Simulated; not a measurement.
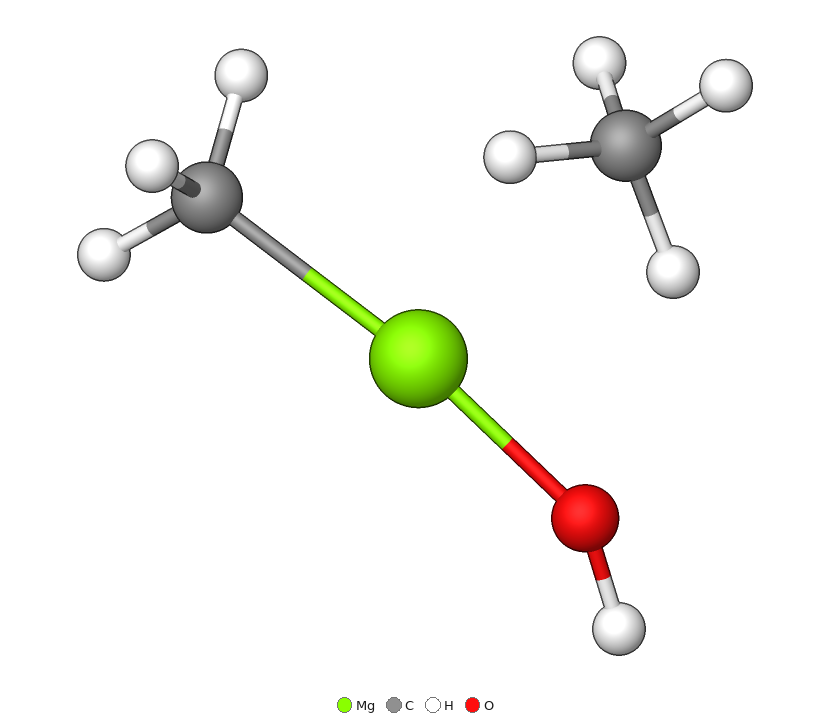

Harmonic vibrations computed with RKS PBE0-D4/def2-TZVP at a stationary point of the same level.

### Is this a minimum or a saddle point?

A minimum: no imaginary frequency, and the lowest mode lies at 26 cm⁻¹.

### How many vibrational modes are there, and where do they lie?

30 modes: 26, 68, 82, 92, 116, 136, 145, 199, 225, 293, 486, 565, 573, 783, 1151, 1333, 1335, 1336, 1442, 1443, 1560, 1571, 3011, 3027, 3104, 3111, 3126, 3145, 3162, 4035 cm⁻¹.

Run time: the PBE0-D4/def2-TZVP vibrational analysis behind this (12 atoms in its input) took 87 s (wall time) on 4 threads of Intel Xeon Platinum 8375C. The host was shared, so the time is rough. The program was a development build.
